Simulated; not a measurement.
## SnGe (model cell, started as NiAs type): phonon inputs changed

Aim: a phonon run on SnGe (model cell, started as NiAs type) at the usual settings, then tests of other inputs against it.

Method: DFT PBEsol, scalar-relativistic, plane waves, PAW; PAW set soft_1.

The structure was built from a prototype and need not be the compound's stable phase.

## Step 1: The structure

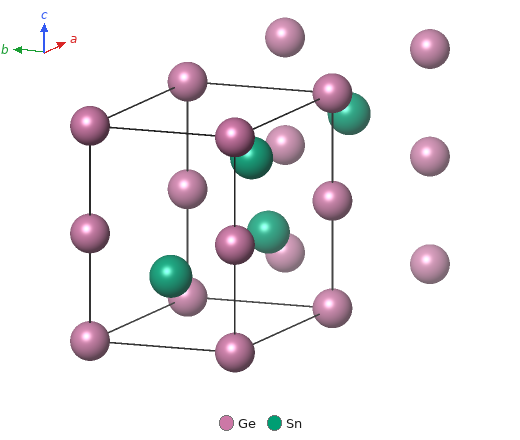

The cell as given, from a free direction (germanium pink, tin teal). 2×1×1 cells are drawn. Some periodic images of atoms are drawn too.

Structure file:

```cif
data_structure
_symmetry_space_group_name_H-M 'P 1'
_symmetry_Int_Tables_number 1
_cell_length_a 4.1148
_cell_length_b 4.1148
_cell_length_c 6.5302
_cell_angle_alpha 90.000
_cell_angle_beta 90.000
_cell_angle_gamma 120.000
_cell_volume 95.75
loop_
_atom_site_label
_atom_site_type_symbol
_atom_site_fract_x
_atom_site_fract_y
_atom_site_fract_z
_atom_site_occupancy
Ge1 Ge 0.00000 0.00000 0.00000 1
Ge2 Ge 0.00000 0.00000 0.50000 1
Sn3 Sn 0.33333 0.66667 0.25000 1
Sn4 Sn 0.66667 0.33333 0.75000 1
```

## Step 2: Modes at Γ

The cell comes from relaxations at this level that are not shown. The zone centre comes first: it holds the modes that light can see, as far as symmetry allows. No field response is asked, since the mesh shows no gap.

File input.yaml:

```yaml
crystal:
  lattice:
    - [4.114802511, 0.0, 0.0]
    - [-2.0574012555, 3.5635235061, 0.0]
    - [0.0, 0.0, 6.5301797551]
  atoms:
    - { symbol: Ge, position: [0.0, 0.0, 0.0] }
    - { symbol: Ge, position: [0.0, 0.0, 0.5] }
    - { symbol: Sn, position: [0.3333333333, 0.6666666667, 0.25] }
    - { symbol: Sn, position: [0.6666666667, 0.3333333333, 0.75] }
kpoints:
  mp_grid: { grid: [12, 12, 8] }
hamiltonian:
  xc: pbesol
  pseudopotentials: { kind: paw, paw: { folder: soft_1 }, xc_functional: pbe }
scf:
  occupations: { method: methfessel_paxton, width: 0.2 }
output:
  eigenvalues: true
phonons:
  method: dfpt
```

Command:

```sh
$ dft run input.yaml --threads 4 --pin off --max-ram 10240MiB --backend cpu --events-out ev --progress --plain --runs-dir out
```

Numbers of over 12 decimals in the logs are rounded to 6 here.

The program printed:

```text
Engine: dft, x86_64-unknown-linux-gnu
Pseudopotentials: kind: paw
Pseudopotential: Ge, paw, valence charge 14, recommended cutoff 420 eV (normal), soft_1/Ge.paw
Pseudopotential: Sn, paw, valence charge 14, recommended cutoff 420 eV (normal), soft_1/Sn.paw
Functional definition: PBEsol
  exchange = pbesol_x
  correlation = pbesol_c
Crystal: 4 atoms, lattice volume = 95.753 Å³
Basis set: ecut = 420 eV, 1833 PW (Γ), exchange–correlation on 60×60×96 points (8 copies of the dense FFT grid, shifted against one another)
Bands: 34, of which v1, the nominal top of the filled ones, is band 28 counted from 1 (27 counted from 0)
Symmetry: 24 space group operations
k-points: 320 of 1152 (irreducible under 2 space group operations, time reversal used)
Non-local potential: Ge, projectors of the file, l = 0: 2, l = 1: 2, l = 2: 3, l = 3: 1
Non-local potential: Sn, projectors of the file, l = 0: 2, l = 1: 2, l = 2: 2, l = 3: 1
PAW form: soft (Blöchl's): semilocal exchange-correlation on the pseudo side does not see the compensation charge
PAW frozen core: Ge, regenerated for the run's functional, and the local potential with it (the file was generated under x = pbe(κ = 0.804, μ = 0.219515), c = pbe(β = 0.066725))
PAW frozen core: Sn, regenerated for the run's functional, and the local potential with it (the file was generated under x = pbe(κ = 0.804, μ = 0.219515), c = pbe(β = 0.066725))
PAW one-centre angular grid: Ge, 590 points (default); XC on 64 Gauss nodes
PAW one-centre angular grid: Sn, 590 points (default); XC on 64 Gauss nodes
Initial density: superposition of atomic densities (chi_scale 0.1, normalization cell, long waves kept (reshape's long-wave potential 0.00 eV rms))
Initial wavefunctions: pseudopotential atomic-orbital guess
Functional: x = pbesol(κ = 0.804, μ = 0.123457), c = pbesol(β = 0.046)
SCF iter   1: F=—  HF=-20406.204856 eV  |F-HF|=—  |Δ(HF+E_count)|=         —  Δρ=1.70e-2  dr2=3.27e-1  ethr=3.10e-3  ⟨swp⟩=6.3  Hψ=43353  notcnv=0
preconditioner: auto → Kerker (q_TF=auto, 2.495 Å⁻¹)  [metal: Δε(μ)=0.027 eV  Ē_g=20.458 eV  σ=0.200 eV  W_gap=0.11  n_scr=22 (ndim 8)  ℏωp=28.4 eV  f_vac=0.000  D(μ)=1.71/eV (n_scr^D=8)]
SCF iter   2: F=—  HF=-20406.153780 eV  |F-HF|=—  |Δ(HF+E_count)|=   5.11e-2  S|Δr|=    0.00e0  Δρ=1.12e-2  dr2=1.47e-1  ethr=5.85e-4  ⟨swp⟩=1.0  Hψ=13440  notcnv=0
SCF iter   3: F=—  HF=-20406.127345 eV  |F-HF|=—  |Δ(HF+E_count)|=   2.64e-2  S|Δr|=    0.00e0  Δρ=2.05e-3  dr2=6.48e-3  ethr=2.62e-4  ⟨swp⟩=2.2  Hψ=13621  notcnv=0
SCF iter   4: F=—  HF=-20406.125922 eV  |F-HF|=—  |Δ(HF+E_count)|=   1.42e-3  S|Δr|=    0.00e0  Δρ=1.14e-3  dr2=1.83e-3  ethr=1.16e-5  ⟨swp⟩=2.1  Hψ=16718  notcnv=0
SCF iter   5: F=—  HF=-20406.125754 eV  |F-HF|=—  |Δ(HF+E_count)|=   1.68e-4  S|Δr|=    0.00e0  Δρ=5.52e-4  dr2=4.87e-4  ethr=3.27e-6  ⟨swp⟩=2.0  Hψ=19407  notcnv=0
SCF iter   6: F=—  HF=-20406.125830 eV  |F-HF|=—  |Δ(HF+E_count)|=   7.66e-5  S|Δr|=    0.00e0  Δρ=1.14e-4  dr2=1.53e-5  ethr=8.70e-7  ⟨swp⟩=2.0  Hψ=13085  notcnv=0
SCF iter   7: F=—  HF=-20406.125830 eV  |F-HF|=—  |Δ(HF+E_count)|=   2.79e-7  S|Δr|=    0.00e0  Δρ=2.29e-5  dr2=3.66e-7  ethr=2.74e-8  ⟨swp⟩=2.0  Hψ=19478  notcnv=0
SCF iter   8: F=—  HF=-20406.125832 eV  |F-HF|=—  |Δ(HF+E_count)|=   1.55e-6  S|Δr|=    0.00e0  Δρ=8.31e-6  dr2=7.26e-8  ethr=6.54e-10  ⟨swp⟩=2.0  Hψ=19715  notcnv=0  defer=111
SCF iter   9: F=—  HF=-20406.125831 eV  |F-HF|=—  |Δ(HF+E_count)|=   3.08e-8  S|Δr|=    0.00e0  Δρ=1.35e-6  dr2=1.96e-9  ethr=1.30e-10  ⟨swp⟩=2.0  Hψ=16343  notcnv=0  defer=111
SCF iter  10: F=—  HF=-20406.125831 eV  |F-HF|=—  |Δ(HF+E_count)|=  2.95e-10  S|Δr|=    0.00e0  Δρ=2.48e-7  dr2=6.33e-11  ethr=3.50e-12  ⟨swp⟩=2.0  Hψ=19664  notcnv=0  defer=111
SCF iter  11: F=-20406.125831 eV  HF=-20406.125831 eV  |F-HF|=3.64e-12  |Δ(HF+E_count)|=  3.64e-11  S|Δr|=    0.00e0  Δρ=4.37e-8  dr2=2.25e-12  ethr=1.00e-12  ⟨swp⟩=10.3  Hψ=57851  notcnv=0
SCF 1 converged in 11 iterations: F = -20406.125831 eV  dr2 = 2.25e-12
  greatest PAW one-centre occupation: 0.998 electrons in one spin orbital (limit 2), on the Ge atom at site 1 (counted from 0), in its partial waves of l = 2
DFPT response loops at Γ: preconditioner auto → Kerker (q_TF=auto, 2.495 Å⁻¹) (partly filled bands, converged f_vac=0.001); β = 1.00, the filter's whole step (`scf.mixing.beta` (0.50) is not read by the response loops under this deck's `scf.mixing.preconditioner`; to damp them name `kerker` or `kerker_dos`, under which they read `scf.mixing.beta`, and type it under 1.00, their step now; both keys bind the ground state too); Broyden in place of MSR1
SCF converged after 11 iterations
Stability not checked: this state was not tested for a lower state beside it, because cold or Methfessel-Paxton smearing, or corrected tetrahedra, fill the levels in a way that the test cannot read (fill_not_monotonic; see scf.lower_state_search)
Free energy (F): -20406.125831 eV
Harris-Foulkes:  -20406.125831 eV  (|F-HF|=3.64e-12)
Internal energy: -20406.127005 eV  (E = F + TS)
E sigma→0 (E₀):  -20406.126125 eV
Entropy (-TS):   0.001173 eV (0.293 meV/atom)
Fermi energy:    10.155927 eV
--- Per-component energies (eV) ---
  E_band       = -430.084238
  E_kinetic    = 520.692830
  E_local      = -6255.185474  (includes V_loc(G=0)·N_el)
  E_nonlocal   = 726.842887
  E_hartree    = 3043.566005
  E_xc         = -392.853185
  E_vxc        = -292.417393  (∫ρ·V_xc dr)
  E_paw        = -12529.132203  (= ΣΔE_a)
  E_vpaw       = -1217.149753  (= ΣTr[D̂ρ^β])
  E_aug_tail   = 0.000620  (compensation charges beyond the density's cutoff)
  E_ewald      = -5522.464039
  E_core_change = 2.405555  (= ΣΔE_core)
  E_smearing   = 0.001173  (= −TS)
  E_closure    = 0.000000  (closes the sum)
  Σ components = -20406.125831   (vs F -20406.125831, Δ=0.00e0)
--- Band table (eV; the first three rows and the last of 320) ---
  k-point 0: bands = [... 24 lower, 9.4854, 9.4854, 11.1797, 11.4348, 11.4348, 11.9075, 11.9075, 12.2103, ... 2 higher]
  k-point 1: bands = [... 24 lower, 9.5289, 9.5289, 10.9428, 11.2182, 11.2182, 11.9525, 12.1079, 12.1079, ... 2 higher]
  k-point 2: bands = [... 24 lower, 9.6577, 9.6577, 10.6295, 10.8551, 10.8551, 11.5102, 12.4459, 12.4459, ... 2 higher]
  k-point 319: bands = [... 24 lower, 6.3232, 6.3232, 8.7008, 8.7008, 11.5469, 11.5469, 12.8096, 12.8096, ... 2 higher]
--- Phonons (Γ-DFPT): 4 representative perturbations + reference, on 320 of 1152 k-points (Σ response iterations 12) ---
  k mesh reduced under 2 symmetry operations, with k and −k counted as one. Each operation leaves every solved perturbation unchanged. A smaller set is not used because it would not reduce the number of displacements times k-points to solve
  ASR residual: 9.153e-5 → 0.000e0 eV/Å²; symmetrization residual: 1.088e-4 eV/Å²
  ASR residual per site (eV/Å²): 9.15e-5 9.15e-5 3.29e-5 3.29e-5
  Γ frequencies (cm⁻¹): 0.00 0.00 0.00 87.81 87.81 100.12 100.12 103.19 115.11 137.55 146.76 146.76
  non-analytic LO–TO correction: not included (Born effective charges unavailable; polar crystals: no LO–TO splitting at Γ)
```

Elapsed: 1.8 min, on 4 threads of AMD EPYC 7R13 (Zen 3), shared host; peak memory 3.3 GiB.

The column dr2 measures how far the density is from self-consistency, as an energy; F and HF (Harris–Foulkes) agree once it is small.

Numbers from this step:

| Quantity | Value |
| --- | --- |
| volume per atom | 23.94 Å³ |
| gap on the k-mesh | 0 eV |
| sum-rule residual before enforcement | 9.15e-5 eV/Å² |
| point group | 6/mmm |
| highest optical mode at the zone centre (no LO-TO term) | 146.8 cm⁻¹ |
| lowest optical zone-centre mode | 87.81 cm⁻¹ |

Patterns of degenerate modes are one choice out of their space. Modes at Γ, with each element's share of the kinetic energy:

| mode | frequency (cm⁻¹) | symmetry | Ge % | Sn % |
| --- | --- | --- | --- | --- |
| 1 | 0.0 | acoustic | 38 | 62 |
| 2 | 0.0 | acoustic | 38 | 62 |
| 3 | 0.0 | acoustic | 38 | 62 |
| 4 | 87.8 | E2u | 100 | 0 |
| 5 | 87.8 | E2u | 100 | 0 |
| 6 | 100.1 | E2g | 0 | 100 |
| 7 | 100.1 | E2g | 0 | 100 |
| 8 | 103.2 | A2u | 62 | 38 |
| 9 | 115.1 | B1g | 0 | 100 |
| 10 | 137.6 | B2u | 100 | 0 |
| 11 | 146.8 | E1u | 62 | 38 |
| 12 | 146.8 | E1u | 62 | 38 |

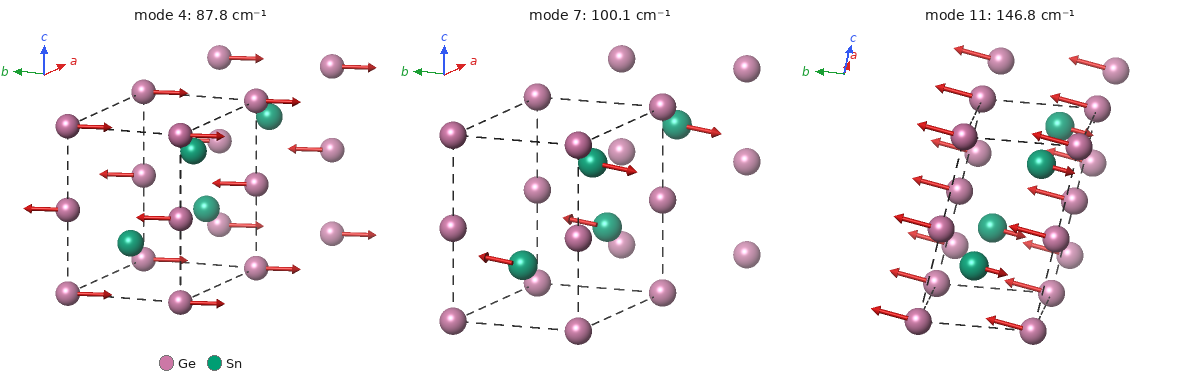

Displacement patterns of modes 4, 7 and 11 at Γ; arrows are exaggerated. 2×1×1 cells are drawn. Some periodic images of atoms are drawn too.

Before it was imposed, the acoustic sum rule was missed by 9.2e-5 eV/Å². Small misses are needed for a sound result but don't prove that mesh and cutoff are converged. The lowest optical mode is real, 87.8 cm⁻¹.

## Step 3: The dispersion

Stability and thermal properties need the whole zone. Linear response on a 3×3×2 q mesh gives force constants as far as a supercell of that size would.

Changes to input.yaml since step 2:

```diff
@@ -21 +21,9 @@
   method: dfpt
+  qmesh: [3, 3, 2]
+  temperatures: { t_max: 1000, t_step: 50 }
+  qpath:
+    path:
+      - [[0.0, 0.0, 0.0], [0.5, 0.0, 0.0], [0.33333333, 0.33333333, 0.0], [0.0, 0.0, 0.0], [0.0, 0.0, 0.5], [0.5, 0.0, 0.5], [0.33333333, 0.33333333, 0.5], [0.0, 0.0, 0.5]]
+      - [[0.5, 0.0, 0.5], [0.5, 0.0, 0.0]]
+      - [[0.33333333, 0.33333333, 0.5], [0.33333333, 0.33333333, 0.0]]
+    npoints: 10
```

The program printed:

```text
Warning: phonons: the dynamical matrix that this run interpolates holds no multipole term above the dipole-dipole one, and a site of this crystal is no centre of inversion, so its interpolated transverse optical and acoustic branches and sound speeds can stay off near Gamma, and the density of states and the thermodynamics with them. What a run solves at a wave vector of phonons.qpoints, Gamma apart, where the deck admits one, is free of this, and under fd what a larger phonons.supercell samples
[...]
Crystal: 4 atoms, lattice volume = 95.753 Å³
Basis set: ecut = 420 eV, 1833 PW (Γ), exchange–correlation on 60×60×96 points (8 copies of the dense FFT grid, shifted against one another)
Bands: 34, of which v1, the nominal top of the filled ones, is band 28 counted from 1 (27 counted from 0)
Symmetry: 24 space group operations
k-points: 95 of 1152
[...]
SCF iter   1: F=—  HF=-20406.204871 eV  |F-HF|=—  |Δ(HF+E_count)|=         —  Δρ=1.70e-2  dr2=3.27e-1  ethr=3.10e-3  ⟨swp⟩=6.2  Hψ=12832  notcnv=0  defer=1
[...]
SCF iter  11: F=-20406.125831 eV  HF=-20406.125831 eV  |F-HF|=0.00e0  |Δ(HF+E_count)|=  2.91e-11  S|Δr|=    0.00e0  Δρ=4.37e-8  dr2=2.26e-12  ethr=1.00e-12  ⟨swp⟩=10.2  Hψ=17023  notcnv=0
SCF 1 converged in 11 iterations: F = -20406.125831 eV  dr2 = 2.26e-12
[...]
iter 1 solved again at ethr=2.97e-7 eV; its pass at ethr=3.10e-3 eV (dr2=1.66e-4 eV) is discarded
SCF iter   1: F=—  HF=-20406.125834 eV  |F-HF|=—  |Δ(HF+E_count)|=         —  Δρ=2.02e-6  dr2=3.06e-9  ethr=2.97e-7  ⟨swp⟩=3.0  Hψ=20326  notcnv=0
eigensolver tolerance schedule: the retry pair's looser diagonalisation over-reported the residual by 54328.51 of it (diagonalisation noise at an unbounded share of the residual, at the tolerance the schedule requests for it); recorded, not acted on — ethr = c·dr2/N_el stays at c = 1.0e-1
[...]
SCF iter   2: F=—  HF=-20406.125831 eV  |F-HF|=—  |Δ(HF+E_count)|=   2.29e-6  S|Δr|=    0.00e0  Δρ=1.16e-6  dr2=8.46e-10  ethr=5.46e-12  ⟨swp⟩=4.0  Hψ=9120  notcnv=0
[...]
SCF iter   8: F=-20406.125831 eV  HF=-20406.125831 eV  |F-HF|=3.64e-12  |Δ(HF+E_count)|=  1.09e-11  S|Δr|=    0.00e0  Δρ=4.64e-8  dr2=1.49e-12  ethr=1.00e-12  ⟨swp⟩=2.9  Hψ=6449  notcnv=0
SCF 2 converged in 8 iterations: F = -20406.125831 eV  dr2 = 1.49e-12
[...]
phonons: the bands overlap, so this run is a metal and interpolates without the dipole-dipole term. If the crystal is really an insulator or semiconductor, its LO-TO splitting is missing
NSCF: frozen V_eff on 95 k-points
[...]
DFPT response loops at q = (0, 0, 0) (fractional): preconditioner auto → Kerker (q_TF=auto, 2.495 Å⁻¹) (partly filled bands, converged f_vac=0.001); β = 1.00, the filter's whole step (`scf.mixing.beta` (0.50) is not read by the response loops under this deck's `scf.mixing.preconditioner`; to damp them name `kerker` or `kerker_dos`, under which they read `scf.mixing.beta`, and type it under 1.00, their step now; both keys bind the ground state too); Broyden in place of MSR1
[...]
SCF converged after 11 iterations
[...]
Free energy (F): -20406.125831 eV
[...]
Internal energy: -20406.127005 eV  (E = F + TS)
E sigma→0 (E₀):  -20406.126125 eV
Entropy (-TS):   0.001173 eV (0.293 meV/atom)
Fermi energy:    10.155927 eV
[...]
--- Band table (eV; the first three rows and the last of 95) ---
  k-point 0: bands = [... 24 lower, 9.4854, 9.4854, 11.1797, 11.4348, 11.4348, 11.9075, 11.9075, 12.2103, ... 2 higher]
  k-point 1: bands = [... 24 lower, 9.5289, 9.5289, 10.9428, 11.2182, 11.2182, 11.9525, 12.1079, 12.1079, ... 2 higher]
  k-point 2: bands = [... 24 lower, 9.6577, 9.6577, 10.6295, 10.8551, 10.8551, 11.5102, 12.4459, 12.4459, ... 2 higher]
  k-point 94: bands = [... 24 lower, 5.6901, 5.6901, 9.2032, 9.2032, 11.4275, 11.4275, 12.1489, 12.1489, ... 2 higher]
--- Phonons (Γ-DFPT): 4 representative perturbations + reference (Σ response iterations 13) ---
  ASR residual: 4.806e-5 → 0.000e0 eV/Å²; symmetrization residual: 6.948e-6 eV/Å²
  ASR residual per site (eV/Å²): 4.04e-5 4.04e-5 4.81e-5 4.81e-5
[...]
--- Phonons (arbitrary-q DFPT): 6 irreducible q on the 3×3×2 mesh ---
  q = [0.0000, 0.0000, 0.0000] (star 1, of the zone-centre solve; hermiticity 3.50e-6, symmetrization 1.25e-11): -0.00 -0.00 0.00 87.81 87.81 100.12 100.12 103.19 115.11 137.55 146.76 146.76
  q = [0.0000, 0.0000, -0.5000] (star 1, 4 solved perturbations in 761 linear systems a pass and spin channel, the states on 320 of 1152 k-point pairs; hermiticity 3.86e-6, symmetrization 7.07e-11): 48.91 48.91 48.91 48.91 82.96 82.96 94.66 94.66 121.84 121.84 121.84 121.84
[...]
sum rule: each row above includes the acoustic sum rule's correction from the zone centre's row sums; it moved no ω² by more than (0.39 cm⁻¹)²
  mesh force constants: q→R imaginary residual 1.31e-16; ASR residual 4.806e-5 → 0.000e0 eV/Å²; symmetrization residual 4.885e-15 eV/Å²
  interpolated dispersion: 93 rows × 12 modes
  density of states and harmonic sums: on the 18×18×10 q-mesh, interpolated from the force constants of a 3×3×2 supercell (no non-analytic term)
  largest difference from the sums on the solved wave vectors: F 4.57e-2 eV, S 6.00e-5 and C_V 1.43e-5 eV/K
  zero-point energy: 0.071461 eV/cell   skipped modes (ω ≤ 0): 3   left out of the sums: 7.72e-5 of the cell's modes: C_V's classical limit lies that fraction below 3 k_B per atom; for a crystal, a wire or a layer, F and S can be off by more, and a phonons.interpolated_qmesh denser along its periods is the remedy for the sampling
```

Run time: 14 min. Hardware: 4 threads; peak memory 4.7 GiB.

Numbers from this step:

```yaml
sum_rule_residual_before_enforcement: 4.81e-5 eV/Å²
lowest_frequency_on_the_path: 0 cm⁻¹
highest_frequency_on_the_path_or_at_a_solved_wavevector: 159.0 cm⁻¹
mean_frequency: 96.1 cm⁻¹
debye_temperature_second_moment: 194 K
logarithmic_mean_frequency: 85 cm⁻¹
lowest_mode_on_the_q_mesh_acoustic_modes_at_gamma_apart: 24.71 cm⁻¹
zero_point_energy_per_atom: 17.87 meV
heat_capacity_at_300_k: 24.43 J/(mol atoms K)
vibrational_entropy_at_300_k: 47.59 J/(mol atoms K)
```

Frequencies (cm⁻¹) solved at each irreducible wavevector; negative means imaginary. Frequencies by wavevector, by row:

| q in reciprocal lattice units | star | mode 1 | mode 2 | mode 3 | mode 4 | mode 10 | mode 11 | mode 12 |
| --- | --- | --- | --- | --- | --- | --- | --- | --- |
| 0 0 0 | 1 | 0 | 0 | 0 | 87.8 | 137.6 | 146.8 | 146.8 |
| 0 0 -0.5 | 1 | 48.9 | 48.9 | 48.9 | 48.9 | 121.8 | 121.8 | 121.8 |
| 0 0.3333 0 | 6 | 26.4 | 40.1 | 54.6 | 71.2 | 141.4 | 154.1 | 156 |
| 0 0.3333 -0.5 | 6 | 29.5 | 29.5 | 59.9 | 59.9 | 135 | 147.2 | 147.2 |
| 0.3333 0.3333 0 | 2 | 24.7 | 61.1 | 61.1 | 69.4 | 139.1 | 139.1 | 159 |
| 0.3333 0.3333 -0.5 | 2 | 41.6 | 41.6 | 44.1 | 44.1 | 137.4 | 155.1 | 155.1 |

Symmetry leaves 6 wavevectors to solve. The lowest mode among them, the acoustic zeros apart, lies at q = (0.333, 0.333, 0) and is real, 24.7 cm⁻¹.

(Part 1 of 2 ends here.)

[Logs are printed without paths, hosts, clocks, repeated set-up lines and the standing remarks that a program may print on its own settings, such as how far it seeks lower states.]

[Hosts, paths, dates, database ids (printed as entryN), source tags and the programs' standing remarks are cut or masked in the printed files.]
